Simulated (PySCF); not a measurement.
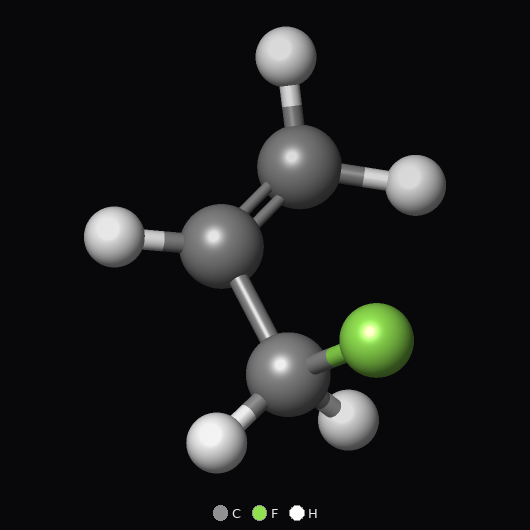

Geometry: a frame of a GFN2-xTB molecular-dynamics simulation, not a minimum. Level of theory: PBE0/pcSseg-1, gas phase (PySCF 2.14.0).

Question: What is the HOMO energy (Kohn–Sham orbital)?

Answer: −8.29 eV.

Question: Give the dipole moment at this level.

Answer: 1.52 D.

Question: What is the HOMO–LUMO gap?

Answer: 8.14 eV.

Run time: the PBE0/pcSseg-1 NMR shielding run behind this (9 atoms in its input) took 9.8 s (wall time) on one thread (processor not recorded).
